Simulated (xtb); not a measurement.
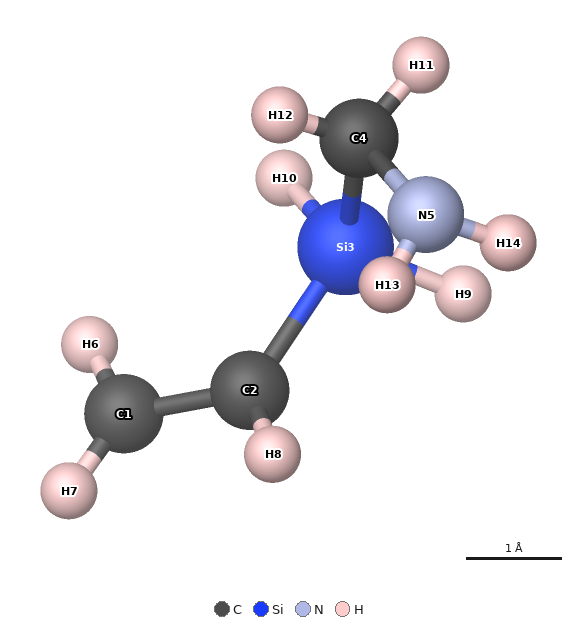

Figure 1. The structure as given in the input (ball-and-stick view, seen at a tilt; atoms are numbered from 1 in the order of the input). Bond lengths as drawn: C–C 1.49 Å, C–H 0.93 to 1.12 Å, C–N 1.61 Å, C–Si 1.87 Å, H–N 0.92 to 0.97 Å and H–Si 1.38 to 1.49 Å.

C3H9NSi: geometry relaxation (part 1 of 5)

The run: geometry relaxation of C3H9NSi, SMILES C=C[SiH2]CN. Method and program: GFN2-xTB (xtb 6.7.1).

Log
```
* xtb version 6.7.1
   ID    Z sym.   atoms
    1    6 C      1, 2, 4
    2   14 Si     3
    3    7 N      5
    4    1 H      6-14

           -------------------------------------------------
          |                Calculation Setup                |
           -------------------------------------------------

          program call               : xtb input.xyz --ohess vtight
          coordinate file            : input.xyz
          omp threads                :                     1

           -------------------------------------------------
          |                 G F N 2 - x T B                 |
           -------------------------------------------------

      * Hamiltonian:
        H0-scaling (s, p, d)           1.850000    2.230000    2.230000
        zeta-weighting                 0.500000
      * Dispersion:
        s8                             2.700000
        a1                             0.520000
        a2                             5.000000
        s9                             5.000000
      * Repulsion:
        kExp                           1.500000    1.000000
        rExp                           1.000000
      * Coulomb:
        alpha                          2.000000
        third order                    shell-resolved
        anisotropic                    true
        a3                             3.000000
        a5                             4.000000
        cn-shift                       1.200000
        cn-exp                         4.000000
        max-rad                        5.000000

          ...................................................
          :                      SETUP                      :
          :.................................................:
          :  # basis functions                  35          :
          :  # atomic orbitals                  34          :
          :  # shells                           20          :
          :  # electrons                        30          :
          :  max. iterations                   250          :
          :  Hamiltonian                  GFN2-xTB          :
          :  restarted?                      false          :
          :  GBSA solvation                  false          :
          :  PC potential                    false          :
          :  electronic temp.          300.0000000     K    :
          :  accuracy                    1.0000000          :
          :  -> integral cutoff          0.2500000E+02      :
          :  -> integral neglect         0.1000000E-07      :
          :  -> SCF convergence          0.1000000E-05 Eh   :
          :  -> wf. convergence          0.1000000E-03 e    :
          :  Broyden damping             0.4000000          :
          :  net charge                          0          :
          :  unpaired electrons                  0          :
          ...................................................

 iter      E             dE          RMSdq      gap      omega  full diag
   1    -15.7175563 -0.157176E+02  0.525E+00    2.20       0.0  T
   2    -15.7820401 -0.644839E-01  0.257E+00    2.46       1.0  T
   3    -15.7715143  0.105259E-01  0.208E+00    2.61       1.0  T
   4    -15.7806497 -0.913542E-02  0.126E+00    2.52       1.0  T
   5    -15.7892996 -0.864992E-02  0.615E-01    2.56       1.0  T
   6    -15.7906201 -0.132045E-02  0.258E-01    2.49       1.0  T
   7    -15.7907349 -0.114817E-03  0.986E-02    2.49       1.0  T
   8    -15.7907409 -0.602351E-05  0.310E-02    2.49       1.0  T
   9    -15.7907412 -0.254107E-06  0.141E-02    2.49       1.9  T
  10    -15.7907413 -0.111357E-06  0.657E-03    2.49       4.1  T
  11    -15.7907414 -0.131689E-06  0.252E-03    2.49      10.6  T
  12    -15.7907414 -0.157106E-07  0.574E-04    2.49      46.6  T
  13    -15.7907414 -0.104940E-09  0.138E-04    2.49     193.4  T

   *** convergence criteria satisfied after 13 iterations ***

         #    Occupation            Energy/Eh            Energy/eV
      -------------------------------------------------------------
         1        2.0000           -0.7315545             -19.9066
       ...           ...                  ...                  ...
         9        2.0000           -0.4595680             -12.5055
        10        2.0000           -0.4537742             -12.3478
        11        2.0000           -0.4305166             -11.7150
        12        2.0000           -0.4263337             -11.6011
        13        2.0000           -0.4058787             -11.0445
        14        2.0000           -0.3902659             -10.6197
        15        2.0000           -0.3502604              -9.5311 (HOMO)
        16                         -0.2588926              -7.0448 (LUMO)
        17                         -0.1713209              -4.6619
        18                         -0.1588774              -4.3233
        19                         -0.1476243              -4.0171
        20                         -0.0824848              -2.2445
       ...                                ...                  ...
        34                          0.9147146              24.8907
      -------------------------------------------------------------
                  HL-Gap            0.0913678 Eh            2.4862 eV
             Fermi-level           -0.3045765 Eh           -8.2879 eV

 SCC (total)                   0 d,  0 h,  0 min,  0.009 sec
 SCC setup                      ...        0 min,  0.000 sec (  1.010%)
 Dispersion                     ...        0 min,  0.000 sec (  0.766%)
 classical contributions        ...        0 min,  0.000 sec (  0.208%)
 integral evaluation            ...        0 min,  0.001 sec ( 12.477%)
 iterations                     ...        0 min,  0.005 sec ( 52.653%)
 molecular gradient             ...        0 min,  0.003 sec ( 31.725%)
 printout                       ...        0 min,  0.000 sec (  1.051%)

         :::::::::::::::::::::::::::::::::::::::::::::::::::::
         ::                     SUMMARY                     ::
         :::::::::::::::::::::::::::::::::::::::::::::::::::::
         :: total energy             -15.515199631391 Eh    ::
         :: gradient norm              0.345867500860 Eh/a0 ::
         :: HOMO-LUMO gap              2.486245615372 eV    ::
         ::.................................................::
         :: SCC energy               -15.790721867722 Eh    ::
         :: -> isotropic ES            0.028141053381 Eh    ::
         :: -> anisotropic ES          0.004818076282 Eh    ::
         :: -> anisotropic XC          0.013349297338 Eh    ::
         :: -> dispersion             -0.008152514904 Eh    ::
         :: repulsion energy           0.275522236330 Eh    ::
         :: add. restraining           0.000000000000 Eh    ::
         :: total charge               0.000000000000 e     ::
         :::::::::::::::::::::::::::::::::::::::::::::::::::::

      -----------------------------------------------------------
     |                   =====================                   |
     |                        A N C O P T                        |
     |                   =====================                   |
     |               Approximate Normal Coordinate               |
     |                Rational Function Optimizer                |
      -----------------------------------------------------------
      -----------------------------------------------------------
     |                   =====================                   |
     |                        A N C O P T                        |
     |                   =====================                   |
     |               Approximate Normal Coordinate               |
     |                Rational Function Optimizer                |
      -----------------------------------------------------------

          ...................................................
          :                      SETUP                      :
          :.................................................:
          :   optimization level         verytight          :
          :   max. optcycles                   280          :
          :   ANC micro-cycles                  20          :
          :   degrees of freedom                36          :
          :.................................................:
          :   RF solver                   davidson          :
          :   write xtbopt.log                true          :
          :   linear?                        false          :
          :   energy convergence         0.1000000E-06 Eh   :
          :   grad. convergence          0.2000000E-03 Eh/α :
          :   maxmium RF displ.          1.0000000          :
          :   Hlow (freq-cutoff)         0.1000000E-01      :
          :   Hmax (freq-cutoff)         5.0000000          :
          :   S6 in model hess.         20.0000000          :
          ...................................................

generating ANC from exact Hessian ...
Using Lindh-Hessian (1995)
 Shifting diagonal of input Hessian by    8.7642211698322776E-003
 Lowest  eigenvalues of input Hessian
    0.000000    0.000000    0.000000    0.000000    0.000000    0.000000
    0.010000    0.010902    0.011587    0.014424    0.017092    0.018726
    0.024162    0.025241    0.028400    0.033388    0.038193    0.042677
 Highest eigenvalues
    1.233543    1.236975    1.306930    1.411586    1.592350    1.643108

........................................................................
.............................. CYCLE    1 ..............................
........................................................................

 iter      E             dE          RMSdq      gap      omega  full diag
   1    -15.7907414 -0.157907E+02  0.662E-05    2.49       0.0  T
   2    -15.7907414 -0.367528E-11  0.381E-05    2.49     701.2  T
   3    -15.7907414  0.440714E-11  0.427E-05    2.49     625.2  T
     SCC iter.                  ...        0 min,  0.002 sec
     gradient                   ...        0 min,  0.002 sec
 * total energy  :   -15.5151996 Eh     change       -0.1726441E-10 Eh
   gradient norm :     0.3458675 Eh/α   predicted     0.0000000E+00 (-100.00%)
   displ. norm   :     0.3567623 α      lambda       -0.1003414E+00
   maximum displ.:     0.1993411 α      in ANC's #25, #35, #33, ...

........................................................................
.............................. CYCLE    2 ..............................
........................................................................

 iter      E             dE          RMSdq      gap      omega  full diag
   1    -15.8083769 -0.158084E+02  0.714E-01    2.96       0.0  T
   2    -15.8086500 -0.273058E-03  0.457E-01    3.00       1.0  T
   3    -15.8086183  0.316797E-04  0.187E-01    3.00       1.0  T
   4    -15.8086888 -0.704367E-04  0.900E-02    3.00       1.0  T
   5    -15.8086927 -0.392712E-05  0.484E-02    3.00       1.0  T
   6    -15.8086948 -0.210753E-05  0.331E-02    3.01       1.0  T
   7    -15.8087022 -0.738405E-05  0.562E-03    3.01       4.8  T
   8    -15.8087022 -0.985592E-08  0.285E-03    3.01       9.4  T
   9    -15.8087022 -0.487330E-08  0.134E-03    3.01      19.9  T
  10    -15.8087022 -0.811950E-09  0.576E-04    3.01      46.4  T
  11    -15.8087022 -0.890150E-10  0.904E-05    3.01     295.5  T
     SCC iter.                  ...        0 min,  0.003 sec
     gradient                   ...        0 min,  0.002 sec
 * total energy  :   -15.5793633 Eh     change       -0.6416371E-01 Eh
   gradient norm :     0.1051762 Eh/α   predicted    -0.5655641E-01 ( -11.86%)
   displ. norm   :     0.2409375 α      lambda       -0.1786762E-01
   maximum displ.:     0.1111047 α      in ANC's #17, #25, #19, ...

........................................................................
.............................. CYCLE    3 ..............................
........................................................................

 iter      E             dE          RMSdq      gap      omega  full diag
   1    -15.8244132 -0.158244E+02  0.435E-01    3.27       0.0  T
   2    -15.8245656 -0.152439E-03  0.272E-01    3.32       1.0  T
   3    -15.8245542  0.113778E-04  0.124E-01    3.32       1.0  T
   4    -15.8245878 -0.335307E-04  0.484E-02    3.32       1.0  T
   5    -15.8245916 -0.385705E-05  0.227E-02    3.32       1.2  T
   6    -15.8245916  0.150723E-07  0.510E-03    3.32       5.2  T
   7    -15.8245917 -0.910464E-07  0.390E-03    3.32       6.9  T
   8    -15.8245918 -0.597738E-07  0.213E-03    3.32      12.5  T
   9    -15.8245918 -0.143586E-08  0.686E-04    3.32      39.0  T
  10    -15.8245918 -0.404794E-09  0.379E-04    3.32      70.6  T
     SCC iter.                  ...        0 min,  0.007 sec
     gradient                   ...        0 min,  0.002 sec
 * total energy  :   -15.5879297 Eh     change       -0.8566313E-02 Eh
   gradient norm :     0.0436378 Eh/α   predicted    -0.9452428E-02 (  10.34%)
   displ. norm   :     0.1360458 α      lambda       -0.2396892E-02
   maximum displ.:     0.0697595 α      in ANC's #15, #5, #14, ...

........................................................................
.............................. CYCLE    4 ..............................
........................................................................

 iter      E             dE          RMSdq      gap      omega  full diag
   1    -15.8138875 -0.158139E+02  0.188E-01    3.14       0.0  T
   2    -15.8138994 -0.119246E-04  0.123E-01    3.17       1.0  T
   3    -15.8138929  0.657169E-05  0.551E-02    3.17       1.0  T
   4    -15.8138984 -0.548633E-05  0.239E-02    3.17       1.1  T
   5    -15.8139013 -0.294016E-05  0.135E-02    3.17       2.0  T
   6    -15.8139022 -0.900444E-06  0.680E-03    3.17       3.9  T
   7    -15.8139022 -0.277684E-07  0.102E-03    3.17      26.2  T
   8    -15.8139022 -0.223779E-08  0.775E-04    3.17      34.5  T
   9    -15.8139022 -0.198639E-09  0.211E-04    3.17     126.6  T
     SCC iter.                  ...        0 min,  0.003 sec
     gradient                   ...        0 min,  0.002 sec
 * total energy  :   -15.5890816 Eh     change       -0.1151906E-02 Eh
   gradient norm :     0.0106352 Eh/α   predicted    -0.1220626E-02 (   5.97%)
   displ. norm   :     0.0691034 α      lambda       -0.2844482E-03
   maximum displ.:     0.0429543 α      in ANC's #5, #14, #13, ...

........................................................................
.............................. CYCLE    5 ..............................
........................................................................

 iter      E             dE          RMSdq      gap      omega  full diag
   1    -15.8141416 -0.158141E+02  0.114E-01    3.18       0.0  T
   2    -15.8141424 -0.879170E-06  0.752E-02    3.18       1.0  T
   3    -15.8141426 -0.154009E-06  0.141E-02    3.18       1.9  T
   4    -15.8141427 -0.758888E-07  0.765E-03    3.18       3.5  T
   5    -15.8141428 -0.113048E-06  0.304E-03    3.18       8.8  T
   6    -15.8141428 -0.683340E-08  0.111E-03    3.18      24.2  T
   7    -15.8141428 -0.246909E-08  0.715E-04    3.18      37.4  T
   8    -15.8141428 -0.216432E-08  0.327E-04    3.18      81.8  T
     SCC iter.                  ...        0 min,  0.003 sec
     gradient                   ...        0 min,  0.003 sec
 * total energy  :   -15.5892210 Eh     change       -0.1394412E-03 Eh
   gradient norm :     0.0058801 Eh/α   predicted    -0.1429017E-03 (   2.48%)
   displ. norm   :     0.0680555 α      lambda       -0.1610291E-03
   maximum displ.:     0.0407064 α      in ANC's #5, #10, #13, ...
```

The xtb run behind this (14 atoms in its input) took 0.75 s (wall time) on one thread of Intel Xeon at 2.7 GHz. The command was `xtb input.xyz --ohess vtight > input.out`. The host was shared, so the time is rough.
